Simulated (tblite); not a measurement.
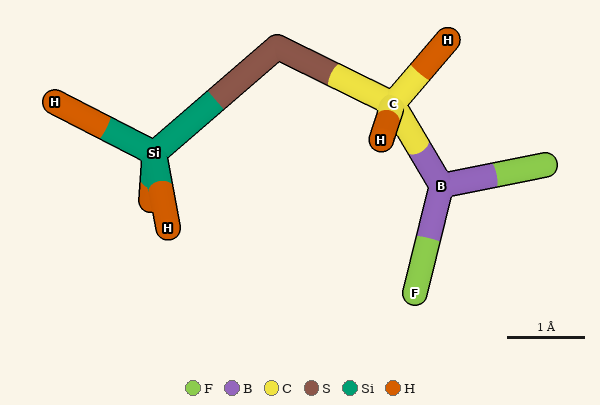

Fig. 1: The input geometry (stick view, seen at a tilt). Bond lengths as drawn: B–C 1.59 Å, B–F 1.44 to 1.45 Å, C–H 1.11 Å, C–S 1.80 Å, H–Si 1.46 to 1.48 Å and S–Si 2.13 Å.

## Geometry relaxation of CH5BF2SSi (part 1 of 4)

CH5BF2SSi, SMILES FB(F)CS[SiH3], computed with GFN2-xTB geometry optimisation, gas phase (tblite 0.8.0).

It belongs to a series of runs on one base structure; here: H on C replaced by SSiH3.

## The input
```
{"job": {"kind": "relax", "xc": "GFN2-xTB", "basis": "xTB"}, "charge": 0, "multiplicity": 1}
F     -1.347400     1.897300     0.067400
B     -1.646400     0.605200    -0.529700
F     -2.951500     0.471000    -1.116000
C     -1.091000    -0.715100     0.166100
S      0.492200    -1.259400    -0.487800
Si     2.064200     0.058000     0.072000
H     -1.048700    -0.563300     1.268600
H     -1.801600    -1.554200    -0.011900
H      1.758400     0.678600     1.357800
H      2.225700     1.037700    -1.015200
H      3.351500    -0.652900     0.202800
```

The first line tells a small driver script what to run in tblite; the rest is the geometry in Å.

Run on 1 CPU thread, shared host.

Run as:
```bash
OMP_NUM_THREADS=1 python <driver script> task.json out
```

## Output
```
step      E/eV     max force
  0    -556.36478    3.684
  1    -556.86776    2.325
  2    -557.06384    2.832
  3    -557.15655    0.865
  4    -557.18988    0.428
  5    -557.21795    0.549
  6    -557.22820    0.425
  7    -557.24108    0.298
  8    -557.25092    0.366
  9    -557.26104    0.380
 10    -557.26784    0.279
 11    -557.27427    0.220
 12    -557.28083    0.296
 13    -557.28968    0.353
 14    -557.30162    0.366
 15    -557.31555    0.402
 16    -557.32785    0.328
 17    -557.33617    0.280
 18    -557.34204    0.220
 19    -557.34683    0.244
 20    -557.35127    0.234
 21    -557.35602    0.176
 22    -557.36063    0.238
 23    -557.36442    0.196
 24    -557.36754    0.168
 25    -557.37064    0.183
 26    -557.37354    0.141
 27    -557.37554    0.148
 28    -557.37665    0.110
 29    -557.37743    0.065
 30    -557.37823    0.088
 31    -557.37903    0.074
 32    -557.37974    0.073
 33    -557.38042    0.071
 34    -557.38129    0.091
 35    -557.38238    0.107
 36    -557.38347    0.089
 37    -557.38427    0.084
 38    -557.38483    0.069
 39    -557.38539    0.072
 40    -557.38609    0.083
 41    -557.38697    0.081
 42    -557.38801    0.096
 43    -557.38911    0.093
 44    -557.39014    0.085
 45    -557.39081    0.059
 46    -557.39117    0.054
 47    -557.39151    0.055
 48    -557.39215    0.106
 49    -557.39349    0.166
 50    -557.39575    0.211
 51    -557.39822    0.176
 52    -557.40017    0.097
 53    -557.40114    0.057
 54    -557.40165    0.070
 55    -557.40229    0.074
 56    -557.40281    0.063
 57    -557.40316    0.051
 58    -557.40341    0.044
 59    -557.40373    0.056
 60    -557.40421    0.061
 61    -557.40462    0.049
 62    -557.40480    0.029
 63    -557.40486    0.022
 64    -557.40492    0.025
 65    -557.40504    0.028
 66    -557.40522    0.040
 67    -557.40538    0.038
 68    -557.40547    0.022
 69    -557.40553    0.021
 70    -557.40558    0.022
 71    -557.40568    0.027
 72    -557.40585    0.040
 73    -557.40613    0.048
 74    -557.40650    0.046
 75    -557.40682    0.036
 76    -557.40700    0.024
 77    -557.40707    0.022
 78    -557.40712    0.022
 79    -557.40718    0.013
 80    -557.40722    0.026
 81    -557.40725    0.015
 82    -557.40727    0.006
```

## Trajectory as extended XYZ (Å, eV, eV/Å), 71 of the 83 frames kept, from step=0 to step=82
```
11
Properties=species:S:1:pos:R:3:forces:R:3 step=0 energy=-556.36478
F    -1.3474    1.8973    0.0674   -0.6860  -2.9600  -2.0030
B    -1.6464    0.6052   -0.5297   -2.8030   1.6940   1.6860
F    -2.9515    0.4710   -1.1160    3.1840   0.8790   0.9140
C    -1.0910   -0.7151    0.1661   -1.0000   0.5260   0.3150
S     0.4922   -1.2594   -0.4878    0.6140  -1.0400  -0.4390
Si    2.0642    0.0580    0.0720    0.7160   0.7140   0.1390
H    -1.0487   -0.5633    1.2686    0.2050  -0.0460  -0.6220
H    -1.8016   -1.5542   -0.0119    0.5530   0.4650   0.0040
H     1.7584    0.6786    1.3578   -0.1460  -0.0480  -0.1060
H     2.2257    1.0377   -1.0152   -0.1320  -0.0970   0.1970
H     3.3515   -0.6529    0.2028   -0.5050  -0.0890  -0.0860
11
Properties=species:S:1:pos:R:3:forces:R:3 step=1 energy=-556.86776
F    -1.3572    1.8550    0.0388   -0.5640  -1.7250  -1.4530
B    -1.6864    0.6294   -0.5057   -1.4200   0.3840   1.6040
F    -2.9061    0.4835   -1.1030    1.7820   0.8810   0.3690
C    -1.1053   -0.7076    0.1706   -0.3470   0.5110  -0.1210
S     0.5010   -1.2743   -0.4941    0.2960  -0.5350  -0.1240
Si    2.0745    0.0682    0.0740    0.3060   0.3610   0.0450
H    -1.0458   -0.5640    1.2597    0.2210  -0.0250  -0.2900
H    -1.7937   -1.5476   -0.0118    0.3110   0.2580  -0.0290
H     1.7563    0.6779    1.3563   -0.1510   0.0030  -0.0240
H     2.2238    1.0363   -1.0124   -0.1010   0.0240   0.0870
H     3.3443   -0.6542    0.2016   -0.3330  -0.1370  -0.0640
11
Properties=species:S:1:pos:R:3:forces:R:3 step=2 energy=-557.06384
F    -1.3776    1.7904   -0.0145    0.4330   1.8750   0.1430
B    -1.7405    0.6463   -0.4481    0.9140  -2.4260   1.1390
F    -2.8390    0.5150   -1.0885   -1.4780   0.4700  -1.2320
C    -1.1192   -0.6893    0.1673    0.2800   0.0040  -0.0730
S     0.5123   -1.2946   -0.4992    0.0050   0.0780   0.1630
Si    2.0864    0.0819    0.0759   -0.1770  -0.0430  -0.0360
H    -1.0379   -0.5649    1.2486    0.2570  -0.0520  -0.0020
H    -1.7821   -1.5379   -0.0128    0.0890   0.0630  -0.0660
H     1.7510    0.6779    1.3552   -0.1490   0.0550   0.0520
H     2.2202    1.0369   -1.0091   -0.0640   0.1750  -0.0540
H     3.3320   -0.6589    0.1992   -0.1090  -0.1980  -0.0340
11
Properties=species:S:1:pos:R:3:forces:R:3 step=4 energy=-557.18988
F    -1.3730    1.8135   -0.0218   -0.0150  -0.0090  -0.3230
B    -1.7352    0.6099   -0.4199   -0.3080   0.0430   0.2510
F    -2.8546    0.5302   -1.1094    0.1320   0.3670  -0.1770
C    -1.1133   -0.6921    0.1686    0.2660  -0.2970   0.1470
S     0.5141   -1.2954   -0.4962    0.0380   0.0240   0.0950
Si    2.0838    0.0832    0.0753   -0.0980   0.0330  -0.0220
H    -1.0301   -0.5668    1.2475    0.2690  -0.1000   0.1010
H    -1.7782   -1.5356   -0.0145    0.0640  -0.0580  -0.0380
H     1.7464    0.6791    1.3562   -0.1390   0.0340   0.0210
H     2.2180    1.0412   -1.0098   -0.0700   0.1340  -0.0180
H     3.3274   -0.6646    0.1981   -0.1400  -0.1730  -0.0360
11
Properties=species:S:1:pos:R:3:forces:R:3 step=5 energy=-557.21795
F    -1.3743    1.8141   -0.0433    0.0320  -0.1110  -0.1400
B    -1.7508    0.5968   -0.3900   -0.2180   0.4480  -0.2300
F    -2.8473    0.5533   -1.1224    0.1570   0.1360  -0.0150
C    -1.1049   -0.6996    0.1734    0.1120  -0.1740   0.1550
S     0.5181   -1.2984   -0.4928    0.0480   0.0380   0.0450
Si    2.0817    0.0871    0.0746   -0.0810   0.0370  -0.0140
H    -1.0170   -0.5708    1.2482    0.2680  -0.1650   0.2290
H    -1.7725   -1.5346   -0.0165    0.0210  -0.2050   0.0050
H     1.7393    0.6807    1.3571   -0.1220   0.0220  -0.0040
H     2.2142    1.0474   -1.0102   -0.0690   0.1120   0.0050
H     3.3190   -0.6733    0.1960   -0.1490  -0.1390  -0.0350
11
Properties=species:S:1:pos:R:3:forces:R:3 step=6 energy=-557.22820
F    -1.3739    1.8140   -0.0530    0.0760  -0.0310  -0.0480
B    -1.7585    0.5970   -0.3820   -0.0480   0.3120  -0.2850
F    -2.8436    0.5639   -1.1283    0.0840   0.0520  -0.0130
C    -1.1004   -0.7043    0.1772   -0.0450  -0.0230   0.1240
S     0.5203   -1.2989   -0.4909    0.0390   0.0290   0.0120
Si    2.0796    0.0891    0.0742   -0.0550   0.0480  -0.0090
H    -1.0079   -0.5750    1.2521    0.2410  -0.1870   0.2060
H    -1.7701   -1.5376   -0.0172    0.0450  -0.1990   0.0420
H     1.7347    0.6817    1.3574   -0.1110   0.0180  -0.0170
H     2.2117    1.0515   -1.0102   -0.0670   0.0960   0.0220
H     3.3135   -0.6787    0.1947   -0.1590  -0.1150  -0.0350
11
Properties=species:S:1:pos:R:3:forces:R:3 step=7 energy=-557.24108
F    -1.3711    1.8153   -0.0655    0.1340   0.0910   0.0430
B    -1.7668    0.6012   -0.3778    0.2030   0.0120  -0.2180
F    -2.8391    0.5784   -1.1370   -0.0250  -0.0340  -0.0470
C    -1.0964   -0.7099    0.1845   -0.2230   0.1460   0.0790
S     0.5237   -1.2987   -0.4881   -0.0150   0.0180  -0.0310
Si    2.0755    0.0926    0.0734   -0.0150   0.0670   0.0000
H    -0.9910   -0.5847    1.2615    0.1660  -0.1910   0.0900
H    -1.7657   -1.5456   -0.0168    0.1000  -0.1170   0.1040
H     1.7263    0.6833    1.3573   -0.0950   0.0130  -0.0320
H     2.2070    1.0588   -1.0098   -0.0630   0.0720   0.0470
H     3.3029   -0.6881    0.1923   -0.1660  -0.0770  -0.0350
11
Properties=species:S:1:pos:R:3:forces:R:3 step=8 energy=-557.25092
F    -1.3662    1.8181   -0.0743    0.1580   0.1180   0.0670
B    -1.7693    0.6057   -0.3796    0.3060  -0.1670  -0.1110
F    -2.8362    0.5890   -1.1448   -0.0370  -0.0790  -0.0520
C    -1.0968   -0.7124    0.1921   -0.2470   0.1970   0.0350
S     0.5258   -1.2977   -0.4863   -0.0830   0.0240  -0.0570
Si    2.0717    0.0965    0.0726    0.0020   0.0710   0.0040
H    -0.9742   -0.5961    1.2710    0.0770  -0.1610  -0.0250
H    -1.7604   -1.5545   -0.0144    0.1200  -0.0260   0.1470
H     1.7178    0.6849    1.3567   -0.0820   0.0130  -0.0350
H     2.2021    1.0663   -1.0085   -0.0570   0.0570   0.0600
H     3.2913   -0.6972    0.1896   -0.1590  -0.0480  -0.0340
11
Properties=species:S:1:pos:R:3:forces:R:3 step=9 energy=-557.26104
F    -1.3577    1.8225   -0.0826    0.1550   0.0580   0.0450
B    -1.7665    0.6101   -0.3857    0.2940  -0.2400   0.0250
F    -2.8329    0.5987   -1.1537    0.0350  -0.1030  -0.0240
C    -1.1011   -0.7125    0.2015   -0.1410   0.1560  -0.0190
S     0.5259   -1.2955   -0.4854   -0.1470   0.0490  -0.0760
Si    2.0671    0.1020    0.0719   -0.0110   0.0540   0.0030
H    -0.9542   -0.6121    1.2812   -0.0330  -0.0880  -0.1310
H    -1.7525   -1.5651   -0.0086    0.0950   0.0670   0.1730
H     1.7066    0.6870    1.3553   -0.0680   0.0180  -0.0270
H     2.1954    1.0758   -1.0059   -0.0460   0.0510   0.0610
H     3.2753   -0.7082    0.1860   -0.1320  -0.0220  -0.0300
11
Properties=species:S:1:pos:R:3:forces:R:3 step=11 energy=-557.27427
F    -1.3394    1.8260   -0.0893    0.1220  -0.1130  -0.0370
B    -1.7503    0.6100   -0.3953    0.0460  -0.0450   0.1240
F    -2.8228    0.6018   -1.1619    0.1990  -0.0890   0.0320
C    -1.1103   -0.7071    0.2113    0.1510  -0.0660  -0.0490
S     0.5174   -1.2889   -0.4893   -0.0970   0.0900  -0.1050
Si    2.0600    0.1105    0.0710   -0.1000  -0.0100  -0.0120
H    -0.9347   -0.6341    1.2865   -0.1110   0.0650  -0.0810
H    -1.7402   -1.5740    0.0079   -0.0550   0.0880   0.1120
H     1.6902    0.6905    1.3524   -0.0570   0.0270   0.0040
H     2.1853    1.0896   -0.9996   -0.0290   0.0650   0.0340
H     3.2502   -0.7218    0.1803   -0.0690  -0.0120  -0.0220
11
Properties=species:S:1:pos:R:3:forces:R:3 step=12 energy=-557.28083
F    -1.3269    1.8245   -0.0929    0.1180  -0.1560  -0.0540
B    -1.7399    0.6071   -0.3960   -0.0740   0.0940   0.1020
F    -2.8122    0.5998   -1.1645    0.2240  -0.0770   0.0340
C    -1.1120   -0.7047    0.2140    0.2380  -0.1740  -0.0220
S     0.5102   -1.2834   -0.4946   -0.0150   0.0800  -0.1340
Si    2.0543    0.1145    0.0704   -0.1320  -0.0330  -0.0180
H    -0.9295   -0.6426    1.2856   -0.0950   0.1330   0.0240
H    -1.7356   -1.5750    0.0196   -0.1430   0.0450   0.0480
H     1.6809    0.6929    1.3510   -0.0530   0.0260   0.0160
H     2.1798    1.0978   -0.9954   -0.0220   0.0690   0.0210
H     3.2363   -0.7281    0.1769   -0.0450  -0.0060  -0.0180
11
Properties=species:S:1:pos:R:3:forces:R:3 step=13 energy=-557.28968
F    -1.3066    1.8206   -0.0998    0.1230  -0.1550  -0.0460
B    -1.7266    0.6031   -0.3936   -0.1540   0.1990   0.0500
F    -2.7937    0.5966   -1.1689    0.1960  -0.0640   0.0160
C    -1.1103   -0.7045    0.2179    0.2480  -0.2490   0.0360
S     0.5004   -1.2747   -0.5048    0.0900   0.0350  -0.1830
Si    2.0437    0.1198    0.0691   -0.1360  -0.0420  -0.0210
H    -0.9228   -0.6524    1.2854   -0.0490   0.1970   0.1570
H    -1.7315   -1.5758    0.0366   -0.2290  -0.0160  -0.0320
H     1.6665    0.6968    1.3493   -0.0470   0.0170   0.0220
H     2.1712    1.1109   -0.9890   -0.0140   0.0640   0.0160
H     3.2151   -0.7376    0.1717   -0.0280   0.0150  -0.0130
11
Properties=species:S:1:pos:R:3:forces:R:3 step=14 energy=-557.30162
F    -1.2746    1.8137   -0.1113    0.1330  -0.1120  -0.0140
B    -1.7097    0.5986   -0.3876   -0.1570   0.2120  -0.0090
F    -2.7646    0.5923   -1.1766    0.1130  -0.0460  -0.0210
C    -1.1041   -0.7083    0.2249    0.1460  -0.2530   0.1140
S     0.4887   -1.2620   -0.5231    0.1790  -0.0450  -0.2420
Si    2.0260    0.1272    0.0669   -0.0950  -0.0280  -0.0200
H    -0.9125   -0.6635    1.2888    0.0220   0.2410   0.2740
H    -1.7293   -1.5778    0.0604   -0.2800  -0.0670  -0.1150
H     1.6441    0.7027    1.3471   -0.0380  -0.0040   0.0180
H     2.1584    1.1314   -0.9793   -0.0050   0.0420   0.0210
H     3.1831   -0.7515    0.1638   -0.0160   0.0600  -0.0070
11
Properties=species:S:1:pos:R:3:forces:R:3 step=15 energy=-557.31555
F    -1.2319    1.8042   -0.1263    0.1320  -0.0520   0.0290
B    -1.6906    0.5944   -0.3790   -0.0740   0.1040  -0.0500
F    -2.7272    0.5872   -1.1879    0.0070  -0.0200  -0.0610
C    -1.0946   -0.7173    0.2361   -0.0470  -0.1670   0.1830
S     0.4773   -1.2475   -0.5504    0.1740  -0.1260  -0.2660
Si    2.0024    0.1363    0.0638   -0.0160   0.0050  -0.0150
H    -0.8983   -0.6732    1.2983    0.1040   0.2400   0.3050
H    -1.7313   -1.5815    0.0878   -0.2570  -0.0760  -0.1680
H     1.6152    0.7100    1.3448   -0.0280  -0.0380   0.0030
H     2.1420    1.1580   -0.9667    0.0050   0.0070   0.0360
H     3.1424   -0.7678    0.1536   -0.0010   0.1240   0.0030
11
Properties=species:S:1:pos:R:3:forces:R:3 step=16 energy=-557.32785
F    -1.1892    1.7943   -0.1395    0.1110  -0.0170   0.0570
B    -1.6732    0.5911   -0.3709    0.0420  -0.0620  -0.0610
F    -2.6921    0.5816   -1.1996   -0.0620   0.0130  -0.0780
C    -1.0863   -0.7288    0.2497   -0.2040  -0.0360   0.1920
S     0.4692   -1.2362   -0.5814    0.0440  -0.1470  -0.2010
Si    1.9800    0.1447    0.0605    0.0460   0.0330  -0.0120
H    -0.8837   -0.6770    1.3122    0.1640   0.1790   0.2200
H    -1.7384   -1.5857    0.1104   -0.1620  -0.0410  -0.1640
H     1.5876    0.7160    1.3426   -0.0220  -0.0730  -0.0140
H     2.1269    1.1829   -0.9542    0.0120  -0.0230   0.0440
H     3.1046   -0.7802    0.1442    0.0320   0.1730   0.0160
11
Properties=species:S:1:pos:R:3:forces:R:3 step=18 energy=-557.34204
F    -1.1453    1.7809   -0.1460    0.0480  -0.0410   0.0300
B    -1.6549    0.5853   -0.3674    0.1080  -0.1900  -0.0260
F    -2.6619    0.5736   -1.2111   -0.0320   0.0690  -0.0530
C    -1.0864   -0.7421    0.2694   -0.1640   0.0920   0.0700
S     0.4607   -1.2318   -0.6198   -0.1890  -0.0140   0.0470
Si    1.9609    0.1520    0.0567   -0.0130  -0.0040  -0.0280
H    -0.8669   -0.6671    1.3333    0.1430   0.0100  -0.0330
H    -1.7560   -1.5886    0.1222    0.0100   0.0350  -0.0310
H     1.5634    0.7167    1.3403   -0.0320  -0.0980  -0.0160
H     2.1153    1.2029   -0.9410    0.0140  -0.0090   0.0090
H     3.0764   -0.7791    0.1376    0.1080   0.1500   0.0310
11
Properties=species:S:1:pos:R:3:forces:R:3 step=19 energy=-557.34683
F    -1.1349    1.7758   -0.1446    0.0220  -0.0810  -0.0010
B    -1.6489    0.5809   -0.3697    0.0510  -0.1090  -0.0110
F    -2.6573    0.5724   -1.2140    0.0270   0.0770  -0.0280
C    -1.0918   -0.7436    0.2766   -0.0520   0.0650   0.0030
S     0.4547   -1.2327   -0.6284   -0.2030   0.0560   0.1230
Si    1.9573    0.1528    0.0550   -0.0640  -0.0430  -0.0380
H    -0.8599   -0.6613    1.3389    0.0920  -0.0450  -0.1030
H    -1.7624   -1.5885    0.1213    0.0360   0.0460   0.0460
H     1.5586    0.7132    1.3395   -0.0420  -0.0950  -0.0050
H     2.1142    1.2056   -0.9380    0.0100   0.0100  -0.0150
H     3.0758   -0.7720    0.1376    0.1230   0.1190   0.0300
11
Properties=species:S:1:pos:R:3:forces:R:3 step=20 energy=-557.35127
F    -1.1219    1.7690   -0.1445    0.0100  -0.1070  -0.0280
B    -1.6410    0.5752   -0.3724   -0.0330   0.0150  -0.0020
F    -2.6499    0.5726   -1.2181    0.0790   0.0710  -0.0120
C    -1.0978   -0.7440    0.2844    0.0560   0.0070  -0.0440
S     0.4445   -1.2313   -0.6356   -0.1590   0.0940   0.1440
Si    1.9511    0.1536    0.0525   -0.0870  -0.0670  -0.0450
H    -0.8500   -0.6586    1.3429    0.0360  -0.0720  -0.1190
H    -1.7671   -1.5882    0.1237    0.0270   0.0360   0.1070
H     1.5511    0.7087    1.3383   -0.0490  -0.0900   0.0030
H     2.1120    1.2102   -0.9347    0.0020   0.0150  -0.0290
H     3.0743   -0.7646    0.1375    0.1180   0.0980   0.0250
11
Properties=species:S:1:pos:R:3:forces:R:3 step=21 energy=-557.35602
F    -1.1004    1.7586   -0.1473    0.0130  -0.0980  -0.0410
B    -1.6293    0.5682   -0.3745   -0.1120   0.1360   0.0040
F    -2.6350    0.5740   -1.2253    0.1040   0.0560  -0.0110
C    -1.1032   -0.7450    0.2944    0.1280  -0.0490  -0.0660
S     0.4284   -1.2262   -0.6448   -0.0710   0.0920   0.1110
Si    1.9395    0.1550    0.0485   -0.0740  -0.0650  -0.0430
H    -0.8349   -0.6594    1.3469   -0.0180  -0.0770  -0.0930
H    -1.7714   -1.5883    0.1329   -0.0020   0.0080   0.1480
H     1.5369    0.7030    1.3366   -0.0530  -0.0900   0.0060
H     2.1068    1.2199   -0.9293   -0.0100   0.0000  -0.0320
H     3.0680   -0.7572    0.1361    0.0970   0.0890   0.0180
11
Properties=species:S:1:pos:R:3:forces:R:3 step=22 energy=-557.36063
F    -1.0712    1.7457   -0.1534    0.0270  -0.0480  -0.0350
B    -1.6159    0.5616   -0.3749   -0.1430   0.1900   0.0100
F    -2.6127    0.5764   -1.2355    0.0880   0.0350  -0.0270
C    -1.1063   -0.7476    0.3057    0.1240  -0.0690  -0.0620
S     0.4088   -1.2175   -0.6565    0.0300   0.0490   0.0370
Si    1.9231    0.1572    0.0430   -0.0280  -0.0310  -0.0300
H    -0.8167   -0.6638    1.3509   -0.0560  -0.0660  -0.0400
H    -1.7756   -1.5890    0.1494   -0.0320  -0.0260   0.1620
H     1.5166    0.6962    1.3344   -0.0520  -0.0940  -0.0010
H     2.0986    1.2338   -0.9224   -0.0250  -0.0300  -0.0240
H     3.0567   -0.7503    0.1334    0.0670   0.0890   0.0090
11
Properties=species:S:1:pos:R:3:forces:R:3 step=23 energy=-557.36442
F    -1.0414    1.7334   -0.1607    0.0400   0.0210  -0.0150
B    -1.6048    0.5574   -0.3734   -0.1130   0.1590   0.0190
F    -2.5890    0.5792   -1.2465    0.0430   0.0200  -0.0480
C    -1.1067   -0.7512    0.3154    0.0530  -0.0460  -0.0430
S     0.3913   -1.2082   -0.6685    0.1010  -0.0100  -0.0420
Si    1.9066    0.1595    0.0374    0.0260   0.0120  -0.0060
H    -0.8003   -0.6698    1.3543   -0.0700  -0.0470   0.0110
H    -1.7799   -1.5904    0.1691   -0.0390  -0.0450   0.1490
H     1.4953    0.6888    1.3321   -0.0470  -0.0970  -0.0090
H     2.0895    1.2474   -0.9156   -0.0370  -0.0560  -0.0170
H     3.0447   -0.7436    0.1304    0.0440   0.0890   0.0010
11
Properties=species:S:1:pos:R:3:forces:R:3 step=25 energy=-557.37064
F    -1.0007    1.7180   -0.1702    0.0310   0.1200   0.0230
B    -1.5969    0.5572   -0.3684    0.0290  -0.0120   0.0160
F    -2.5569    0.5860   -1.2651   -0.0370   0.0170  -0.0560
C    -1.1065   -0.7569    0.3249   -0.0930   0.0290   0.0090
S     0.3723   -1.1977   -0.6855    0.1190  -0.0870  -0.1080
Si    1.8870    0.1621    0.0293    0.0690   0.0420   0.0380
H    -0.7830   -0.6785    1.3577   -0.0530  -0.0060   0.0520
H    -1.7890   -1.5932    0.2035   -0.0030  -0.0400   0.0710
H     1.4649    0.6695    1.3288   -0.0430  -0.0770   0.0000
H     2.0763    1.2598   -0.9090   -0.0490  -0.0420  -0.0350
H     3.0378   -0.7237    0.1278    0.0300   0.0560  -0.0120
```

The GFN2-xTB geometry optimisation behind this (11 atoms in its input) took 0.44 s of wall time on one thread of Arm Neoverse V1, with a peak memory of 0.18 GiB. The machine was shared with other jobs.
